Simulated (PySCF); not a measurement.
**Frequency calculation, with input and output: GeHSCl**

- system: GeHSCl, SMILES [SH][Ge][Cl]
- method: HF/cc-pV(D+d)Z, RHF (PySCF 2.14.0)

The geometry was optimised with HF/cc-pV(D+d)Z symmetrised. Figures and captions count atoms from 1; the log counts them from 0 in places.

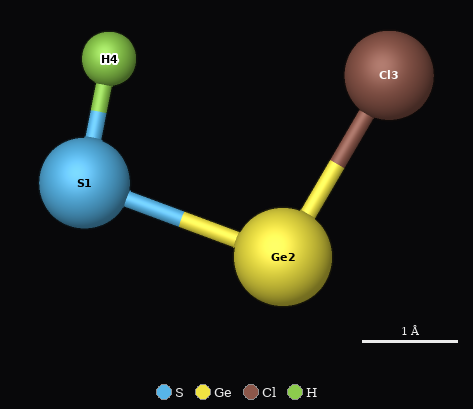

The input geometry (ball-and-stick view, seen on its broad side; atoms are numbered from 1 in the order of the input). Sticks mark near contacts.

## Input file (input.py)
```python
from pyscf import gto, scf, symm
from pyscf.hessian import thermo

mol = gto.M(
    atom='input.xyz',
    basis='cc-pv(d+d)z',
    verbose=3,
    spin=0,
    max_memory=1860,
)

calc0 = scf.RHF(mol)
calc0 = calc0.density_fit()
calc0.kernel()

e_tot = calc0.e_tot
print(f'total energy: {e_tot:.8f} hartree')
hess = calc0.Hessian().kernel()
modes = thermo.harmonic_analysis(mol, hess)
thermo.dump_normal_mode(mol, modes)
symm.geom.TOLERANCE = 1e-3  # for the symmetry number
th = thermo.thermo(calc0, modes['freq_au'], 500, 101325)
thermo.dump_thermo(mol, th)
```

## File input.xyz
```
4
ClGeHS
S      0.027252     1.795760    -0.594897
Ge    -0.574786    -0.332675    -0.238890
Cl     1.119799    -0.994281     1.024768
H      1.169159     1.820197     0.096495
```

Machine: 1 thread of AMD EPYC (Zen 3), 189 GiB of memory available, shared host.

Command:
```bash
OMP_NUM_THREADS=1 python input.py
```

## Log
```
WARN: Even tempered Gaussians are generated as DF auxbasis for  S Ge H Cl

converged SCF energy = -2933.02812548761
total energy: -2933.02812549 hartree
Mode                                 0                   1                   2
Irrep
Freq [cm^-1]                      177.7552            358.2988            382.8031
Reduced mass [au]                  15.0371              1.0710             30.9673
Force const [Dyne/A]                0.2799              0.0810              2.6737
Char temp [K]                     255.7502            515.5122            550.7684
Normal mode                   x     y     z       x     y     z       x     y     z
       0   S                -0.07  0.05 -0.06    0.02 -0.01 -0.03    0.01  0.03 -0.00
       1  Ge                 0.04  0.02  0.02   -0.01  0.00  0.01    0.04 -0.03  0.04
       2  Cl                -0.02 -0.10  0.02    0.01 -0.00 -0.01   -0.10  0.04 -0.08
       3   H                -0.06  0.17 -0.09   -0.48  0.27  0.79    0.02  0.09 -0.02
Mode                                 3                   4                   5
Irrep
Freq [cm^-1]                      404.5266            739.8511           2866.5296
Reduced mass [au]                  32.9496              1.0667              1.0385
Force const [Dyne/A]                3.1768              0.3440              5.0277
Char temp [K]                     582.0237           1064.4810           4124.2979
Normal mode                   x     y     z       x     y     z       x     y     z
       0   S                -0.04 -0.13  0.02   -0.02  0.03 -0.02    0.03  0.00  0.02
       1  Ge                 0.03  0.06  0.00    0.01  0.00  0.01    0.00  0.00  0.00
       2  Cl                -0.03  0.01 -0.02   -0.01 -0.00 -0.00   -0.00 -0.00  0.00
       3   H                -0.03 -0.06  0.00   -0.15 -0.93  0.23   -0.84 -0.01 -0.51
temperature 500.0000 [K]
pressure 101325.00 [Pa]
Rotational constants [GHz] 6.67305 2.56991 1.85537
Symmetry number 1
Zero-point energy (ZPE) 0.01123 [Eh]   29486.539 [J/mol]
                           tot       elec      trans        rot        vib
Entropy [J/mol/K]       340.736      0.000    181.225    118.226     41.285
Cv [J/mol/K]             61.576      0.000     12.472     12.472     36.633
Cp [J/mol/K]             69.891      0.000     20.786     12.472     36.633
Internal energy [J/mol]                      6235.845   6235.845  40727.271
Internal energy [Eh]   -2933.00786  -2933.02813
Enthalpy [J/mol]                            10393.075   6235.845  40727.271
Enthalpy [Eh]          -2933.00628
Gibbs free energy [J/mol]                  -80219.415 -52877.173  20084.799
Gibbs free energy [Eh] -2933.07117
```

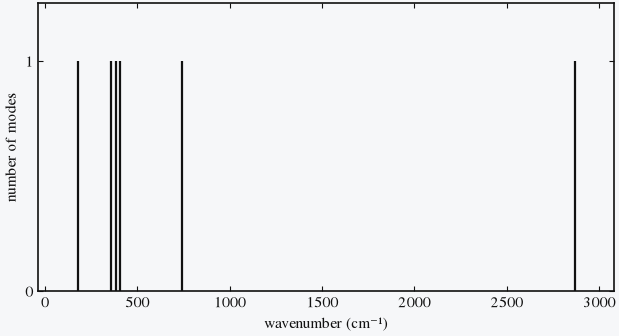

Harmonic vibrational wavenumbers from the force constants; neighbouring modes closer than 12 cm⁻¹ are counted in one stick. 6 modes from 178 to 2867 cm⁻¹, none imaginary.

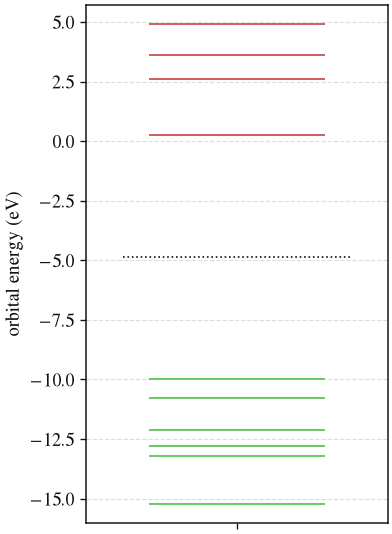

Orbital energies near the frontier; the dotted line parts filled from empty levels, and levels within 0.02 eV of each other stand side by side. Highest filled −9.96 eV, lowest empty 0.26 eV, 10.22 eV apart.

## Key numbers

| quantity | value |
| --- | --- |
| outcome | converged |
| total energy | −2933.028125 hartree |
| basis functions | 78 |
| HOMO | −9.96 eV |
| LUMO | 0.26 eV |
| zero-point energy | 0.011231 hartree |
| dipole moment | 1.16 D |
| wavenumbers, lowest and highest | 178 and 2867 cm⁻¹ |
| wall time | 62 s |
| peak memory | 0.72 GiB |
